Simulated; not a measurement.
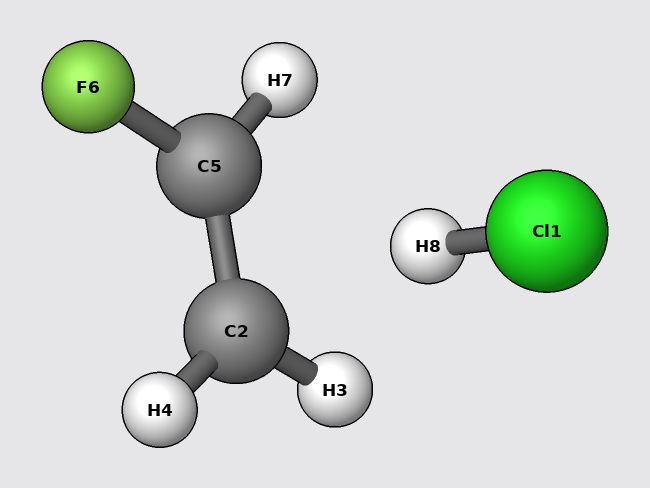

The questions are on Mulliken charges. The computed structure is the end point of a PBE0-D4/def2-TZVP optimisation. Properties computed with RKS PBE0-D4/def2-TZVP.

List the Mulliken charges.

```tsv
atom	value (e)
Cl1	−0.29
C2	−0.38
H3	0.17
H4	0.17
C5	0.09
F6	−0.17
H7	0.13
H8	0.28
```

Mulliken values depend strongly on the basis set and can even reverse the polarity of a bond.

Cost: the PBE0-D4/def2-TZVP vibrational analysis behind this (8 atoms in its input) needed 83 s of wall time on 2 threads of Arm Neoverse V2. The host was shared, so the time is rough. The program was a development build.
